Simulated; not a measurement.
```cif
data_structure
_symmetry_space_group_name_H-M 'P 1'
_symmetry_Int_Tables_number 1
_cell_length_a 5.0101
_cell_length_b 5.0101
_cell_length_c 13.3375
_cell_angle_alpha 90.000
_cell_angle_beta 90.000
_cell_angle_gamma 90.000
_cell_volume 334.79
loop_
_atom_site_label
_atom_site_type_symbol
_atom_site_fract_x
_atom_site_fract_y
_atom_site_fract_z
_atom_site_occupancy
Ge1 Ge 0.00000 0.00000 0.50000 1
Ge2 Ge 0.50000 0.50000 0.00000 1
Ge3 Ge 0.50000 0.00000 0.25000 1
Ge4 Ge 0.00000 0.50000 0.75000 1
As1 As 0.00000 0.25000 0.12500 1
As2 As 0.50000 0.75000 0.62500 1
As3 As 0.25000 0.00000 0.87500 1
As4 As 0.75000 0.50000 0.37500 1
As5 As 0.25000 0.50000 0.37500 1
As6 As 0.75000 0.00000 0.87500 1
As7 As 0.00000 0.75000 0.12500 1
As8 As 0.50000 0.25000 0.62500 1
Pt1 Pt 0.50000 0.00000 0.06431 1
Pt2 Pt 0.00000 0.50000 0.56431 1
Pt3 Pt 0.00000 0.00000 0.31431 1
Pt4 Pt 0.50000 0.50000 0.81431 1
Pt5 Pt 0.00000 0.00000 0.68569 1
Pt6 Pt 0.50000 0.50000 0.18569 1
Pt7 Pt 0.50000 0.00000 0.43569 1
Pt8 Pt 0.00000 0.50000 0.93569 1
```

Space group I4₁/amd; a cell that goes back to a database of computed crystals (as listed there, or changed since), not necessarily the ambient phase; started from the BaAg2O2-141 prototype, which need not be the ambient phase.

Level of theory: DFT, PBEsol, plane waves, PAW.

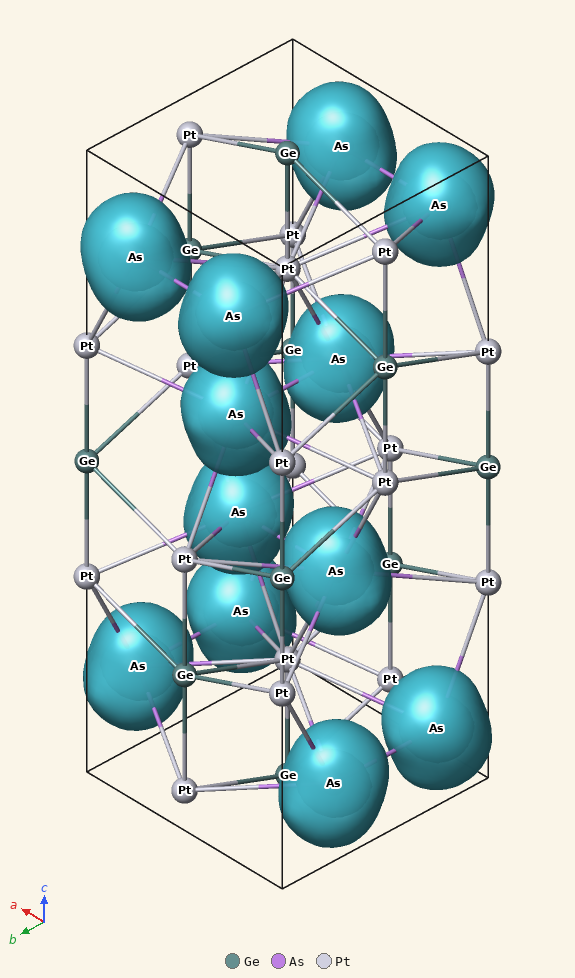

GeAs₂Pt₂. Isosurface of the ELF at 0.55 (cyan), seen at an oblique angle. Only the valence region is drawn (cores and ρ < 0.01 e/Å³ removed). Sticks mark near contacts.

Core electrons are frozen (PAW), and the valence fields are smoothed inside the atomic spheres.

> Identify the bonds, lone pairs and shells in this picture.

The ELF exceeds this value in eight regions wrapped around As (the valence shell of each), counted in one cell of 20 atoms. Regions shared between cells count once. Along the contacts the grid gives the following. Ge–Pt (2.48 Å): the ELF is about 0.40 at the midpoint. As–As (2.51 Å): the ELF peaks at about 0.60 between the atoms.

Run time: the PBEsol relaxation behind this (10 atoms in its input) took 1.9 min of wall time on 4 threads of Arm Neoverse V2, with a peak memory of 0.94 GiB. Launch command: `dft run input.yaml --threads 4 --pin off --max-ram 4608MiB --backend cpu --events-out ev --progress --plain --runs-dir out`. The host was shared, so the time is rough. The program was a development build.
